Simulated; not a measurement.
# 3-layer honeycomb ZnO (AA') in a perpendicular field

Wanted: the out-of-plane response of the 3-layer honeycomb ZnO (AA'). A positive field points along +c.

Program: an electronic-structure code. Level of theory: plane-wave DFT, PBE-D3(BJ), built-in PAW. Results are calculated unless marked as measured.

### 1. The starting structure

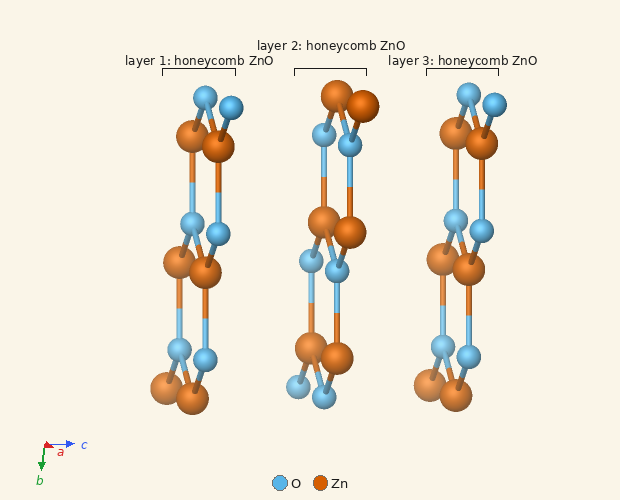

The cell as given, from the side, with the c axis across the page (oxygen blue, zinc orange). 2×3×1 cells are drawn.

The cell holds 6 atoms: 3 O and 3 Zn. Its edges and angles: a = 3.290 Å, b = 3.290 Å, c = 42.600 Å, α = 90.0°, β = 90.0°, γ = 120.0°. Regions: layer 1: honeycomb ZnO, 2 atoms (1 O and 1 Zn); layer 2: honeycomb ZnO, 2 atoms (1 O and 1 Zn); layer 3: honeycomb ZnO, 2 atoms (1 O and 1 Zn). Vacuum lies along c.

### 2. Relaxing the slab

The starting cell is a guess, so the in-plane lattice and the atoms are relaxed first, with the slab cut off from its images along the normal.

Contents of input.yaml:

```yaml
crystal:
  lattice:
    - [3.29, 0.0, 0.0]
    - [-1.645, 2.8492235785, 0.0]
    - [0.0, 0.0, 42.6000000002]
  atoms:
    - { symbol: O, position: [0.6666666667, 0.3333333333, 0.4319248826] }
    - { symbol: Zn, position: [0.3333333333, 0.6666666667, 0.4319248826] }
    - { symbol: O, position: [0.3333333333, 0.6666666667, 0.5] }
    - { symbol: Zn, position: [0.6666666667, 0.3333333333, 0.5] }
    - { symbol: O, position: [0.6666666667, 0.3333333333, 0.5680751174] }
    - { symbol: Zn, position: [0.3333333333, 0.6666666667, 0.5680751174] }
  periodic: [true, true, false]
kpoints:
  mp_grid: { grid: [12, 12, 1] }
hamiltonian:
  xc: pbe
  dispersion: d3bj
scf:
  occupations: { method: fermi_dirac, width: 0.05 }
  convergence: { dr2_threshold: 1.0e-09 }
relax:
  f_tol: 0.004
  max_steps: 90
  cell: {}
output:
  write_potential: true
  write_density: true
  volumetric_format: npy
```

Started as:

```bash
$ dft run input.yaml --threads 2 --pin off --max-ram 3072MiB --backend cpu --events-out ev --progress --plain --runs-dir out
```

Numbers of over 12 decimals in the logs are rounded to 6 here.

Output:

```text
Warning: relax.cell: scf.convergence.dr2_threshold = 1e-9 eV is looser than the 2.40346098305e-10 eV advised for a relaxation that steers and ends on the stress (1e-10 eV for each atom of the cell: 6, times the square of relax.cell.stress_2d_tol = 0.05 N/m over 15.8 Å (the atoms' height at the walk's start and 5 Å past either face), 3.165e-2 GPa, over a crystal's default 0.05). What an SCF threshold leaves in a stress goes as its square root, and in the free energy as the threshold itself, and one threshold admits the most on a small cell: [figures from the program's tests cut] Set scf.convergence.dr2_threshold to 2.40346098305e-10 eV or tighter. [rest of the remark cut]
Engine: dft, x86_64-unknown-linux-gnu
Pseudopotentials: kind: paw
Pseudopotential: O, paw, valence charge 6, recommended cutoff 420 eV (normal), O.paw
Pseudopotential: Zn, paw, valence charge 12, recommended cutoff 420 eV (normal), Zn.paw
Functional definition: PBE
  parameter kappa = 0.804
  parameter beta = 0.066725
  exchange = pbe_x(kappa = kappa, mu = beta*pi^2/3)
  correlation = pbe_c(beta = beta)
Crystal: 6 atoms, lattice volume = 399.330 Å³
Basis set: ecut = 420 eV, 7955 PW (Γ), exchange–correlation on 48×48×576 points (8 copies of the dense FFT grid, shifted against one another)
Bands: 33, of which v1, the nominal top of the filled ones, is band 27 counted from 1 (26 counted from 0)
Symmetry: 12 space group operations
Space group: P-6m2 (ITA 187), of the structure as read, at distance tolerance 7.4e-5 Å
k-points: 19 of 144 (time reversal used)
Non-local potential: O, projectors of the file, l = 0: 2, l = 1: 2, l = 2: 1
Non-local potential: Zn, projectors of the file, l = 0: 2, l = 1: 2, l = 2: 3, l = 3: 1
PAW form: soft (Blöchl's): semilocal exchange-correlation on the pseudo side does not see the compensation charge
PAW one-centre angular grid: O, 110 points (default); XC on 64 Gauss nodes
PAW one-centre angular grid: Zn, 590 points (default); XC on 64 Gauss nodes
Initial density: superposition of atomic densities (neutral atoms: chi_scale 0, normalization atom), corrected by the library's trained network
Initial wavefunctions: pseudopotential atomic-orbital guess
Functional: x = pbe(κ = 0.804, μ = 0.219515), c = pbe(β = 0.066725)
SCF iter   1: F=—  HF=-11660.452202 eV  |F-HF|=—  |Δ(HF+E_count)|=         —  Δρ=2.00e-3  dr2=1.49e-2  ethr=1.77e-3  ⟨swp⟩=13.1  Hψ=4181  notcnv=0
preconditioner: auto → Resta (q_TF=auto, 1.955 Å⁻¹)  ε∞=2.4  [insulator: Δε(μ)=1.162 eV  Ē_g=11.372 eV  σ=0.050 eV  W_gap=1.00  n_scr=26 (ndim 8)  ℏωp=13.7 eV  f_vac=0.778  D(μ)=0.00/eV (n_scr^D=0)  ε∞_Penn≈2.4  vacuum switching on, ρ_ref=9.4e-3 e/Å³]
SCF iter   2: F=—  HF=-11660.452298 eV  |F-HF|=—  |Δ(HF+E_count)|=   9.63e-5  Δρ=5.06e-4  dr2=7.74e-4  ethr=2.76e-5  ⟨swp⟩=2.9  Hψ=1659  notcnv=0  defer=32
SCF iter   3: F=—  HF=-11660.452659 eV  |F-HF|=—  |Δ(HF+E_count)|=   3.61e-4  Δρ=4.23e-4  dr2=4.98e-4  ethr=1.43e-6  ⟨swp⟩=2.7  Hψ=1288  notcnv=0  defer=32
SCF iter   4: F=—  HF=-11660.452928 eV  |F-HF|=—  |Δ(HF+E_count)|=   2.69e-4  Δρ=1.02e-4  dr2=3.71e-5  ethr=9.22e-7  ⟨swp⟩=2.7  Hψ=1282  notcnv=0  defer=32
SCF iter   5: F=—  HF=-11660.453126 eV  |F-HF|=—  |Δ(HF+E_count)|=   1.97e-4  Δρ=7.39e-5  dr2=1.75e-5  ethr=6.87e-8  ⟨swp⟩=2.6  Hψ=1318  notcnv=0  defer=32
SCF iter   6: F=—  HF=-11660.453126 eV  |F-HF|=—  |Δ(HF+E_count)|=   4.03e-7  Δρ=1.83e-5  dr2=1.23e-6  ethr=3.24e-8  ⟨swp⟩=2.5  Hψ=1152  notcnv=0  defer=32
SCF iter   7: F=—  HF=-11660.453128 eV  |F-HF|=—  |Δ(HF+E_count)|=   1.97e-6  Δρ=8.52e-6  dr2=2.04e-7  ethr=2.27e-9  ⟨swp⟩=3.1  Hψ=1427  notcnv=0  defer=32
SCF iter   8: F=—  HF=-11660.453128 eV  |F-HF|=—  |Δ(HF+E_count)|=   2.37e-8  Δρ=3.71e-6  dr2=3.61e-8  ethr=3.77e-10  ⟨swp⟩=2.3  Hψ=1150  notcnv=0  defer=32
SCF iter   9: F=—  HF=-11660.453128 eV  |F-HF|=—  |Δ(HF+E_count)|=   4.87e-8  Δρ=1.13e-6  dr2=3.19e-9  ethr=6.69e-11  ⟨swp⟩=2.6  Hψ=1197  notcnv=0  defer=32
SCF iter  10: F=—  HF=-11660.453128 eV  |F-HF|=—  |Δ(HF+E_count)|=   3.73e-8  Δρ=5.72e-7  dr2=1.14e-9  ethr=1.85e-12  ⟨swp⟩=9.9  Hψ=4904  notcnv=0
SCF iter  11: F=-11660.453128 eV  HF=-11660.453128 eV  |F-HF|=1.82e-11  |Δ(HF+E_count)|=  1.31e-10  Δρ=2.71e-7  dr2=2.15e-10  ethr=1.85e-12  ⟨swp⟩=8.7  Hψ=4182  notcnv=0
SCF 1 converged in 11 iterations: F = -11660.453128 eV  dr2 = 2.15e-10
  greatest PAW one-centre occupation: 0.988 electrons in one spin orbital (limit 2), on the Zn atom at site 5 (counted from 0), in its partial waves of l = 2
relax step   1: F+E_penalty+E_count = -11660.45312814 eV  Δ(F+E_penalty+E_count) = +0.000e0 eV  max|allowed force component| = 2.951e-1 eV/Å  Δτ_max = 0.0000 Å  P = +0.306 N/m  Ω = 399.330 Å³  fix = [c, alpha, beta]  reactions: c +0.000 N/m  (11 SCF iters, accepted)
Crystal: 6 atoms, lattice volume = 399.578 Å³
Initial density: handed on by an earlier stage of this run
Initial wavefunctions: those handed on with the density
iter 1 solved again at ethr=3.37e-4 eV; its pass at ethr=3.10e-3 eV (dr2=1.82e-1 eV) is discarded
SCF iter   1: F=—  HF=-11660.615215 eV  |F-HF|=—  |Δ(HF+E_count)|=         —  Δρ=8.95e-3  dr2=1.84e-1  ethr=3.37e-4  ⟨swp⟩=2.2  Hψ=4364  notcnv=0
preconditioner: auto → Resta (q_TF=auto, 1.954 Å⁻¹)  ε∞=2.4  [insulator: Δε(μ)=1.200 eV  Ē_g=11.560 eV  σ=0.050 eV  W_gap=1.00  n_scr=26 (ndim 8)  ℏωp=13.7 eV  f_vac=0.791  D(μ)=0.00/eV (n_scr^D=0)  ε∞_Penn≈2.4  vacuum switching on, ρ_ref=9.7e-3 e/Å³]
SCF iter   2: F=—  HF=-11660.579015 eV  |F-HF|=—  |Δ(HF+E_count)|=   3.62e-2  Δρ=4.24e-3  dr2=3.16e-2  ethr=3.37e-4  ⟨swp⟩=3.2  Hψ=1157  notcnv=0
SCF iter   3: F=—  HF=-11660.579172 eV  |F-HF|=—  |Δ(HF+E_count)|=   1.58e-4  Δρ=2.00e-3  dr2=1.22e-2  ethr=5.86e-5  ⟨swp⟩=2.8  Hψ=1242  notcnv=0
SCF iter   4: F=—  HF=-11660.577046 eV  |F-HF|=—  |Δ(HF+E_count)|=   2.13e-3  Δρ=7.48e-4  dr2=1.65e-3  ethr=2.25e-5  ⟨swp⟩=3.0  Hψ=1473  notcnv=0  defer=5
SCF iter   5: F=—  HF=-11660.577006 eV  |F-HF|=—  |Δ(HF+E_count)|=   4.03e-5  Δρ=1.99e-4  dr2=1.16e-4  ethr=3.06e-6  ⟨swp⟩=2.4  Hψ=1273  notcnv=0  defer=9
SCF iter   6: F=—  HF=-11660.577011 eV  |F-HF|=—  |Δ(HF+E_count)|=   4.87e-6  Δρ=7.35e-5  dr2=1.60e-5  ethr=2.14e-7  ⟨swp⟩=2.9  Hψ=1341  notcnv=0  defer=9
SCF iter   7: F=—  HF=-11660.577164 eV  |F-HF|=—  |Δ(HF+E_count)|=   1.53e-4  Δρ=2.66e-5  dr2=2.22e-6  ethr=2.97e-8  ⟨swp⟩=2.5  Hψ=1281  notcnv=0  defer=9
SCF iter   8: F=—  HF=-11660.577163 eV  |F-HF|=—  |Δ(HF+E_count)|=   4.95e-7  Δρ=1.01e-5  dr2=3.35e-7  ethr=4.11e-9  ⟨swp⟩=2.5  Hψ=1175  notcnv=0  defer=10
[...]
relax step   7: F+E_penalty+E_count = -11660.75103586 eV  Δ(F+E_penalty+E_count) = -1.952e-3 eV  max|allowed force component| = 1.031e-2 eV/Å  Δτ_max = 0.0040 Å  P = +0.569 N/m  Ω = 412.866 Å³  energy of the carried Pulay correction = -9.458e-3 eV  fix = [c, alpha, beta]  reactions: c +0.000 N/m  (10 SCF iters, accepted)
relax step   8: F+E_penalty+E_count = -11660.75060734 eV  Δ(F+E_penalty+E_count) = +4.285e-4 eV  max|allowed force component| = 8.372e-4 eV/Å  Δτ_max = 0.0064 Å  P = +0.002 N/m  Ω = 414.458 Å³  energy of the carried Pulay correction = -1.055e-2 eV  fix = [c, alpha, beta]  reactions: c +0.000 N/m  (8 SCF iters, accepted)
relax step   9: F+E_penalty+E_count = -11660.76427742 eV  Δ(F+E_penalty+E_count) = -1.367e-2 eV  max|allowed force component| = 1.153e-3 eV/Å  Δτ_max = 0.0000 Å  P = +0.277 N/m  Ω = 414.458 Å³  fix = [c, alpha, beta]  reactions: c +0.000 N/m  stress off target by 2.77e-1 N/m on what of the cell is left free  SCF on the basis re-selected at this cell (its energy is not comparable with the rows above)  (9 SCF iters)
relax step  10: F+E_penalty+E_count = -11660.76381629 eV  Δ(F+E_penalty+E_count) = +4.611e-4 eV  max|allowed force component| = 8.269e-4 eV/Å  Δτ_max = 0.0041 Å  P = -0.000 N/m  Ω = 415.348 Å³  energy of the carried Pulay correction = -6.531e-4 eV  fix = [c, alpha, beta]  reactions: c +0.000 N/m  (8 SCF iters, accepted)
iter 1 solved again at ethr=5.76e-7 eV; its pass at ethr=3.10e-3 eV (dr2=3.11e-4 eV) is discarded
SCF iter   1: F=—  HF=-11660.762335 eV  |F-HF|=—  |Δ(HF+E_count)|=         —  Δρ=6.03e-5  dr2=3.54e-7  ethr=5.76e-7  ⟨swp⟩=5.1  Hψ=6812  notcnv=0
eigensolver tolerance schedule: the retry pair's looser diagonalisation over-reported the residual by 879.27 of it (diagonalisation noise at 0.20 of the residual, at the tolerance the schedule requests for it); recorded, not acted on — ethr = c·dr2/N_el stays at c = 1.0e-1
preconditioner: auto → Resta (q_TF=auto, 1.942 Å⁻¹)  ε∞=2.3  [insulator: Δε(μ)=1.336 eV  Ē_g=11.565 eV  σ=0.050 eV  W_gap=1.00  n_scr=26 (ndim 8)  ℏωp=13.4 eV  f_vac=0.805  D(μ)=0.00/eV (n_scr^D=0)  ε∞_Penn≈2.3  vacuum switching on, ρ_ref=9.7e-3 e/Å³]
SCF iter   2: F=—  HF=-11660.763601 eV  |F-HF|=—  |Δ(HF+E_count)|=   1.27e-3  Δρ=3.07e-5  dr2=1.60e-7  ethr=6.55e-10  ⟨swp⟩=4.0  Hψ=1996  notcnv=0
SCF iter   3: F=—  HF=-11660.764177 eV  |F-HF|=—  |Δ(HF+E_count)|=   5.76e-4  Δρ=1.26e-5  dr2=2.70e-8  ethr=2.96e-10  ⟨swp⟩=2.5  Hψ=1159  notcnv=0
SCF iter   4: F=—  HF=-11660.764412 eV  |F-HF|=—  |Δ(HF+E_count)|=   2.35e-4  Δρ=5.45e-7  dr2=7.39e-10  ethr=1.85e-12  ⟨swp⟩=18.7  Hψ=7155  notcnv=0
iter 5 met the thresholds in force, and the SCF goes on: an eigenvalue changes by 3.93 meV, over its tolerance of 1.04 meV (output.eigenvalues, Limitations)
SCF iter   5: F=-11660.764413 eV  HF=-11660.764412 eV  |F-HF|=5.00e-7  |Δ(HF+E_count)|=   1.19e-7  Δρ=2.71e-7  dr2=2.31e-10  ethr=1.37e-12  ⟨swp⟩=7.8  Hψ=4774  notcnv=0
iter 6 met the thresholds in force, and the SCF goes on: an eigenvalue changes by 6.08 meV, over its tolerance of 1.05 meV (output.eigenvalues, Limitations)
SCF iter   6: F=-11660.764413 eV  HF=-11660.764413 eV  |F-HF|=2.96e-7  |Δ(HF+E_count)|=   2.05e-7  Δρ=1.27e-7  dr2=4.36e-11  ethr=1.00e-12  ⟨swp⟩=8.6  Hψ=4322  notcnv=0
Mixer restart at iter 6: flushing history
SCF iter   7: F=-11660.764413 eV  HF=-11660.764413 eV  |F-HF|=8.37e-11  |Δ(HF+E_count)|=   2.96e-7  Δρ=1.70e-7  dr2=1.40e-10  ethr=1.00e-12  ⟨swp⟩=9.4  Hψ=4700  notcnv=0
SCF 11 converged in 7 iterations: F = -11660.764413 eV  dr2 = 1.40e-10
relax step  11: F+E_penalty+E_count = -11660.76441288 eV  Δ(F+E_penalty+E_count) = -5.966e-4 eV  max|allowed force component| = 8.399e-4 eV/Å  Δτ_max = 0.0000 Å  P = +0.004 N/m  Ω = 415.348 Å³  fix = [c, alpha, beta]  reactions: c +0.000 N/m  stress off target by 3.83e-3 N/m on what of the cell is left free  SCF on the basis re-selected at this cell (its energy is not comparable with the rows above)  (7 SCF iters)
basis re-selected at this cell: Δ(F+E_penalty+E_count) = -5.966e-4 eV, ΔP = +0.004 N/m vs the last step (what re-selecting the basis moved, of the pressure what is left beyond the Pulay correction that the steps carried, after the strain that the cell walked since its last selection, with what the two solves' SCF thresholds leave and, on support functions, any second-order correction that the steps lacked; it is no m [...]
WARN: The output density's exchange-correlation potential varies sharply where the density is thin. Do not read a vacuum level from v_tot or v_xc, or from such a field of the output density. On a cell that repeats whose density bears no net charge and no dipole along the vacuum's axis use v_es (v_loc + v_h of the components); under efield.dipole_correction with no amplitude use v_es + v_field, which holds any externa [...]
SCF converged after 7 iterations
an eigenvalue changed by more than its tolerance at an iteration that met the thresholds in force, so the SCF went on 2 times, its first undamped step at iteration 6: the last check found none over its tolerance
Free energy (F): -11660.764413 eV
Harris-Foulkes:  -11660.764413 eV  (|F-HF|=8.37e-11)
Internal energy: -11660.764413 eV  (E = F + TS)
E sigma→0 (E₀):  -11660.764413 eV
Entropy (-TS):   -0.000000 eV (-0.000 meV/atom)
Fermi energy:    -4.767698 eV
--- Per-component energies (eV) ---
  E_band       = -583.765625
  E_kinetic    = 915.620933
  E_local      = -233610.829977  (includes V_loc(G=0)·N_el)
  E_nonlocal   = 2002.007642
  E_hartree    = 115930.423383
  E_xc         = -629.069193
  E_vxc        = -433.508584  (∫ρ·V_xc dr)
  E_paw        = -5969.921545  (= ΣΔE_a)
  E_vpaw       = -1317.906800  (= ΣTr[D̂ρ^β])
  E_aug_tail   = 0.006198  (compensation charges beyond the density's cutoff)
  E_ewald      = 109701.996334
  E_disp       = -0.998188  (pairwise vdW)
  E_smearing   = -0.000000  (= −TS)
  E_closure    = -0.000000  (closes the sum)
  Σ components = -11660.764413   (vs F -11660.764413, Δ=0.00e0)
--- Forces (eV/Å), atoms counted from 1 ---
  atom   1  O      0.00000000     0.00000000     0.00083994
  atom   2  Zn    -0.00000000    -0.00000000     0.00072980
  atom   3  O      0.00000000     0.00000000     0.00000000
  atom   4  Zn     0.00000000     0.00000000     0.00000000
  atom   5  O      0.00000000     0.00000000    -0.00083994
  atom   6  Zn    -0.00000000    -0.00000000    -0.00072980
  max |Σ_I F_I| component: 1.48e-16 eV/Å
--- 2D stress c σ (N/m, compression-positive) ---
        0.003831       0.000000       0.000000
        0.000000       0.003831       0.000000
        0.000000       0.000000       0.000000
  P = ½ c Tr σ = 0.0038 N/m
--- Band table (eV; the first three rows and the last of 19) ---
  k-point 0: bands = [... 23 lower, -5.5795, -5.5795, -5.4653, -5.4653, -4.1290, -2.8228, -1.2391, -0.1489, ... 2 higher]
  k-point 1: bands = [... 23 lower, -5.8464, -5.7246, -5.6869, -5.5596, -3.6762, -2.6014, -1.0804, -0.0207, ... 2 higher]
  k-point 2: bands = [... 23 lower, -6.2955, -5.9795, -5.9496, -5.8202, -2.8352, -2.0656, -0.7035, 0.3555, ... 2 higher]
  k-point 18: bands = [... 23 lower, -8.3307, -6.6164, -6.4946, -5.8589, 1.5996, 1.6112, 2.1916, 2.5072, ... 2 higher]
  the weakly bound empty levels are not read free of the cell's end (no_gap_told)
--- Relaxed structure (9 steps of the walk, 7 accepted, 2 SCFs on fresh bases) ---
  F+E_penalty+E_count = -11660.76441288 eV   max|allowed force component| = 8.399e-4 eV/Å   (the final SCF, on the basis selected at the relaxed cell)
  cell:  # Å, volume = 415.3478 Å³
    - [3.355335, 0.0, 0.0]
    - [-1.677667, 2.905805, 0.0]
    - [0.0, 0.0, 42.6000000002]
  atoms:
    - { symbol: O, position: [0.666667, 0.333333, 0.444325] }
    - { symbol: Zn, position: [0.333333, 0.666667, 0.445585] }
    - { symbol: O, position: [0.333333, 0.666667, 0.5] }
    - { symbol: Zn, position: [0.666667, 0.333333, 0.5] }
    - { symbol: O, position: [0.666667, 0.333333, 0.555675] }
    - { symbol: Zn, position: [0.333333, 0.666667, 0.554415] }
```

The job ended after 6.7 min (2 threads of Intel Xeon at 2.50GHz (Skylake/Cascade Lake), shared host; peak memory 0.68 GiB).

Relaxation path:

```tsv
step	energy less that of the first step (eV)	largest force component (eV/Å)	volume (Å³)
1	0.0000	0.2951	399.33
2	-0.1240	0.2206	399.58
3	-0.2373	0.1460	405.04
4	-0.2960	0.0499	410.80
5	-0.2741	0.0971	422.44
6	-0.2926	0.1519	414.35
7	-0.2979	0.0103	412.87
8	-0.2975	0.0008	414.46
9*	-0.3111	0.0012	414.46
10	-0.3107	0.0008	415.35
11*	-0.3113	0.0008	415.35
```

Relaxation steps marked * repeat the geometry before them on a plane-wave basis chosen anew for their cell, so energy and pressure can jump there. Relaxation steps 5, 6 were tried and not accepted.

The run keeps the 12 symmetry operations that it works with, so distortions that break them were not tested.

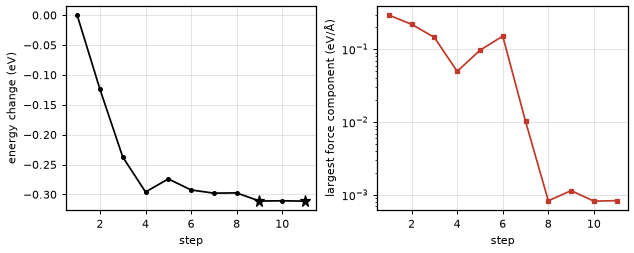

Energy and largest force along the relaxation. Stars mark steps on a basis chosen anew.

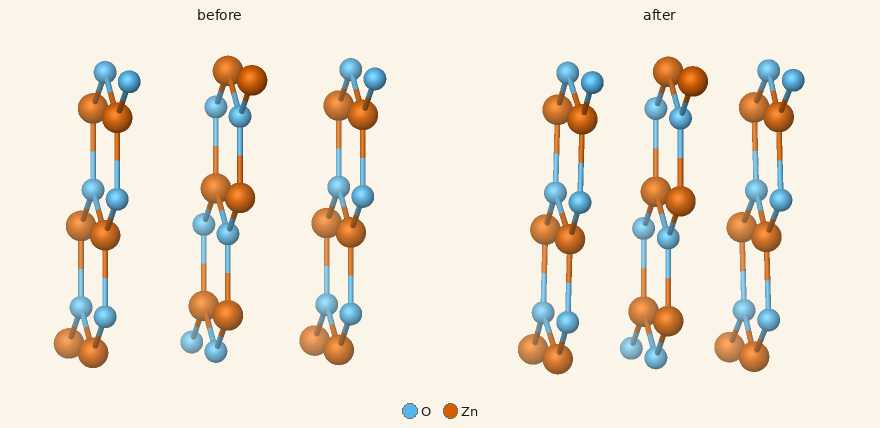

Before and after, at one scale.

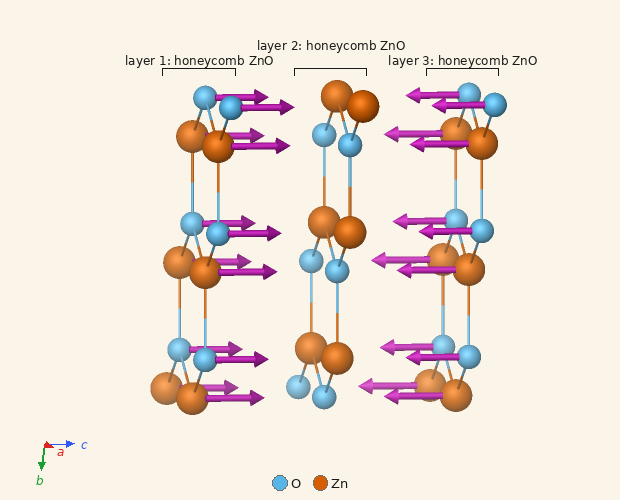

Displacements in the relaxation, exaggerated, measured against the changing cell; the longest in the cell stands for 0.58 Å. 2×3×1 cells are drawn.

```tsv
cell as run	before	after	change
a (Å)	3.290	3.355	+2.0 %
b (Å)	3.290	3.355	+2.0 %
```

The atoms that moved most (Å, along periodic axes as changes of fractional coordinates times the final cell, across vacuum about the mean position):

```tsv
atom	dx	dy	dz	length
Zn6	0.000	0.000	-0.582	0.582
Zn2	0.000	0.000	0.582	0.582
O5	0.000	0.000	-0.528	0.528
O1	0.000	0.000	0.528	0.528
```

The relaxed structure:

```xyz
6
Lattice="3.3553 0.0000 0.0000 -1.6777 2.9058 0.0000 0.0000 0.0000 42.6000" Properties=species:S:1:pos:R:3
O     1.6777    0.9686   18.9282
Zn    0.0000    1.9372   18.9819
O     0.0000    1.9372   21.3000
Zn    1.6777    0.9686   21.3000
O     1.6777    0.9686   23.6718
Zn    0.0000    1.9372   23.6181
```

The lattice constant a goes from 3.290 to 3.355 Å.

(Part 1 of 2 ends here.)

[Logs are printed without paths, hosts, clocks, repeated set-up lines and the standing remarks that a program may print on its own settings, such as how far it seeks lower states.]

[Hosts, paths, dates, database ids (printed as entryN), source tags and the programs' standing remarks are cut or masked in the printed files.]

[Maps of the electrostatic potential energy from the program leave out the sawtooth potential of an applied field or a dipole correction, so their vacuum need not be flat; planar profiles and work functions include it.]
